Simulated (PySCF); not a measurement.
# Run report: SiF$_{4}$, geometry relaxation

- system: SiF$_{4}$
- method: PBE0-D3(BJ)/def2-SVP geometry optimisation, gas phase (PySCF 2.14.0)

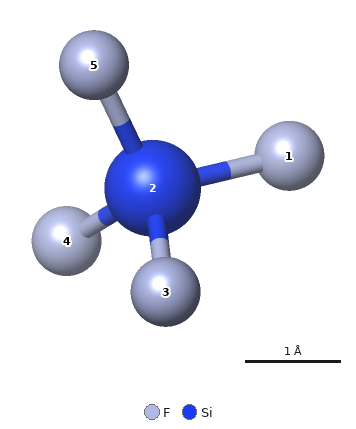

The starting structure (ball-and-stick view, seen at a tilt; atoms are numbered from 1 in the order of the input). Bond lengths as drawn: F–Si 1.55 to 1.60 Å.

Input
```
{"job": {"xc": "PBE0", "basis": "def2-SVP", "d3": "d3bj", "grid": 2, "kind": "geom", "shake": 0.01}, "charge": 0, "multiplicity": 1}
F      1.136292    -0.503416     0.993461
Si    -0.005721    -0.004499    -0.002093
F      0.638773     0.480867    -1.344485
F     -0.765487     1.184518     0.641945
F     -0.978909    -1.194296    -0.309532
```

The first line tells a small driver script what to run in PySCF; the rest is the geometry in Å.

Machine: 1 CPU thread, shared host.

Run as:
```bash
OMP_NUM_THREADS=1 python <driver script> task.json out
```

What the program printed
```
step   0  E = -688.20312391  max force = 0.022747
step   1  E = -688.20483358  max force = 0.002503
step   2  E = -688.20487471  max force = 0.000679
step   3  E = -688.20488516  max force = 0.000226
optimisation converged
```

Trajectory as extended XYZ (Å, eV, eV/Å), 4 frames, from step=0 to step=3
```
5
Properties=species:S:1:pos:R:3:forces:R:3 step=0 energy=-18726.96087
F     1.1363   -0.5034    0.9935   -0.2130   0.0762  -0.1762
Si   -0.0057   -0.0045   -0.0021    1.1697  -0.8652   0.3308
F     0.6388    0.4809   -1.3445    0.4294   0.2672  -0.7902
F    -0.7655    1.1845    0.6420   -0.8328   1.1274   0.7253
F    -0.9789   -1.1943   -0.3095   -0.5533  -0.6056  -0.0898
5
Properties=species:S:1:pos:R:3:forces:R:3 step=1 energy=-18727.00739
F     1.1460   -0.5058    0.9817    0.0918  -0.0397   0.0696
Si    0.0071   -0.0016    0.0040   -0.1287  -0.0320  -0.0677
F     0.6625    0.5007   -1.3518   -0.0607   0.0008   0.0497
F    -0.7937    1.1813    0.6925    0.0430   0.0514  -0.0163
F    -1.0004   -1.1919   -0.2939    0.0546   0.0195  -0.0353
5
Properties=species:S:1:pos:R:3:forces:R:3 step=2 energy=-18727.00851
F     1.1492   -0.5109    0.9800    0.0083  -0.0140   0.0152
Si    0.0051   -0.0035    0.0063   -0.0349  -0.0124  -0.0194
F     0.6538    0.5035   -1.3496   -0.0190   0.0085  -0.0002
F    -0.7861    1.1862    0.6948    0.0203   0.0072   0.0057
F    -1.0005   -1.1925   -0.2990    0.0253   0.0107  -0.0013
5
Properties=species:S:1:pos:R:3:forces:R:3 step=3 energy=-18727.00879
F     1.1512   -0.5168    0.9755   -0.0116  -0.0011  -0.0109
Si    0.0043   -0.0040    0.0065    0.0116   0.0017   0.0061
F     0.6455    0.5087   -1.3504   -0.0034   0.0066  -0.0080
F    -0.7789    1.1869    0.7019    0.0050  -0.0077   0.0089
F    -1.0007   -1.1920   -0.3010   -0.0016   0.0005   0.0040
```

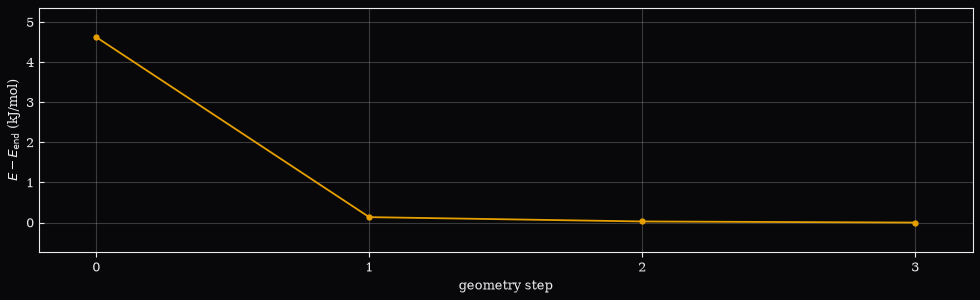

Progress of the relaxation, step by step (steps are counted from 0).

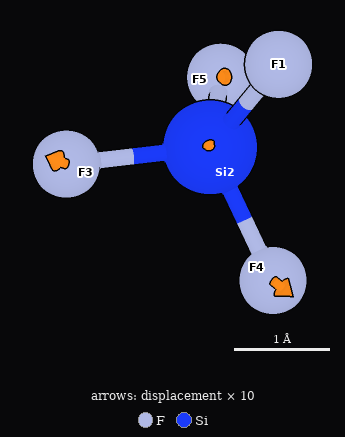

The starting structure with the displacements as orange arrows, magnified 10 times (ball-and-stick view, seen at a tilt). The two geometries are laid on each other by the best rigid fit. The atom that moves furthest after the best rigid fit is F4 (0.031 Å). By element the largest moves are F 0.031 Å, Si 0.011 Å. Among the contacts that change: Si2–F4 1.551 → 1.586 Å, Si2–F3 1.566 → 1.586 Å, F1–Si2 1.595 → 1.587 Å. After 3 geometry steps the energy has fallen by 4.62 kJ/mol. Largest force component: 1.2 eV/Å at the start, 0.012 eV/Å at the end. (Atoms are counted from 1 in the order of the input.)

Summary

- outcome: converged
- total energy: −688.204885 hartree
- dipole moment: 0.01 D
- point group: Td
- wall time: 13 s
- peak memory: 0.38 GiB

Hardware used: one thread of Arm Neoverse N1. The machine was shared with other jobs.
